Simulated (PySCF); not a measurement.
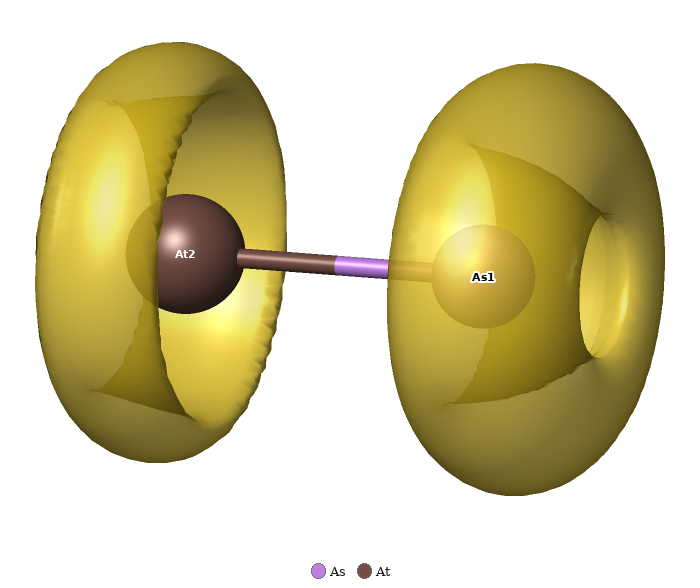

AsAt (triplet). Isosurface of the ELF at 0.75 (yellow), seen from one side. Core shells and regions of very low density are left out.

Core potentials replace the inner electrons of At.

All numbers below come from PySCF, PBE0/cc-pVDZ(-PP), non-relativistic Hamiltonian with scalar-relativistic core potentials where named, at a bond length of 2.611 Å.

Describe the localisation domains.

Answer. The ELF exceeds this value in one ring or bowl of non-bonding electrons around As and one ring or bowl of non-bonding electrons around At. Along the contacts the grid gives the following. As–At (2.61 Å): the ELF peaks at about 0.65 between the atoms.
